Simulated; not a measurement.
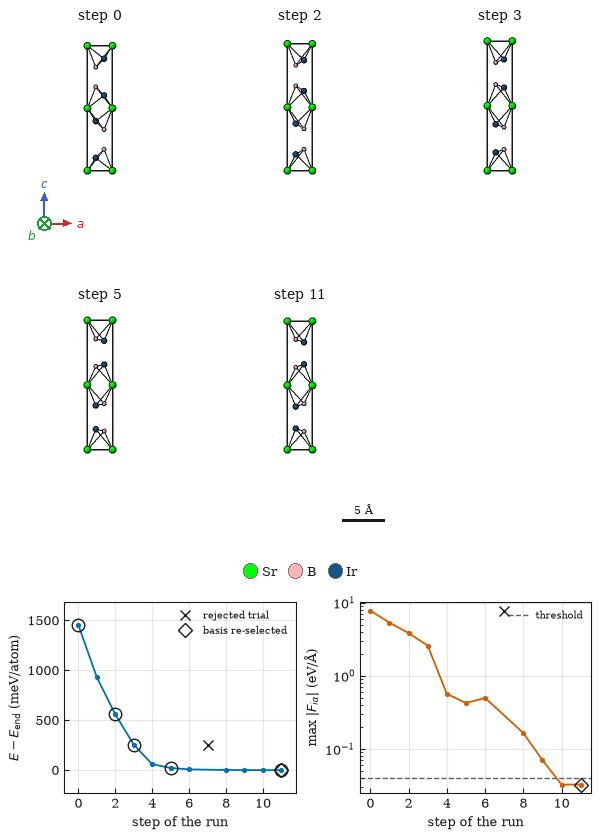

Frames of a relaxation of crystalline SrB₂Ir₂ (built on the CaIn2P2 type) (coarse preliminary run), marked on the history of the run. The picture is a ball-and-stick view of the cell of the calculation, seen along the b axis.

Case: CaIn2P2 type (P6_3/mmc, No. 194).

Method: DFT PBE, scalar-relativistic, plane waves, PAW. (plane-wave cutoff 420 eV; k-point mesh 6 × 6 × 1; occupations gaussian; smearing width 0.1 eV; no spin polarisation; cell and atoms relaxed; force threshold 0.04 eV/Å; at most 70 steps)

**What happens along the run?**

The largest moves relative to the cell, 0.96 Å, are those of Ir atoms. Largest moves by element: Ir 0.96 Å, B 0.45 Å. Sr stays in place. The volume changes by +3.2 %, with a = b 3.500 → 3.504 Å (+0.1 %), c 15.150 → 15.594 Å (+2.9 %). Among the contacts that change: Ir–Ir 4.448 → 2.648 Å, Ir–Sr 2.555 → 3.274 Å, B–Sr 3.282 → 3.000 Å, B–Ir 2.265 → 2.055 Å. Among the angles between lasting bonds that change: Sr–Ir–B 169.1° → 118.1°, Sr–B–Ir 101.2° → 142.5°, Sr–Ir–B 85.6° → 63.8°. The space group stays P6_3/mmc (No. 194). Over 9 accepted moves (11 points after the start) the energy falls by 1454 meV per atom. Largest force component: 7.8 eV/Å at the start, 0.033 eV/Å at the end. The pressure goes from 8.11 to −0.14 GPa. The line search rejected the trial step at point 7 of the run. The SCF was repeated once at an unchanged geometry on a basis and grid sized afresh for the cell, which shifted the energy by 0.3 meV per atom at most. Cost: 63 s on 1 thread of Arm Neoverse V1, with other jobs on the host, peak memory 0.43 GiB. From step 0 to 2: Ir atoms move most (0.40 Å), volume +1.0 %, energy −896 meV per atom. From step 2 to 3: Ir atoms move most (0.20 Å), volume +2.0 %, energy −303 meV per atom. From step 3 to 5: B atoms move most (0.33 Å), volume +2.0 %, energy −234 meV per atom. From step 5 to 11: Ir atoms move most (0.10 Å), volume −1.9 %, energy −21.7 meV per atom.

```csv
step,"E − E(0), meV/atom","largest force component, eV/Å","pressure, GPa","volume, Å³/atom",note
0,0.00,7.8320,8.11,16.075,
1,-523.49,5.3400,1.59,16.415,
2,-895.71,3.8524,4.58,16.238,
3,-1198.44,2.5920,4.43,16.571,
4,-1395.31,0.5696,-0.51,17.190,
5,-1432.20,0.4261,-0.76,16.905,
6,-1446.34,0.5007,-1.35,16.716,
7,-1199.42,7.6184,9.30,15.969,rejected
8,-1452.95,0.1661,0.62,16.500,
9,-1453.57,0.0708,-0.25,16.593,
10,-1453.68,0.0327,-0.16,16.584,
11,-1453.94,0.0328,-0.14,16.584,"same geometry, new basis"
```
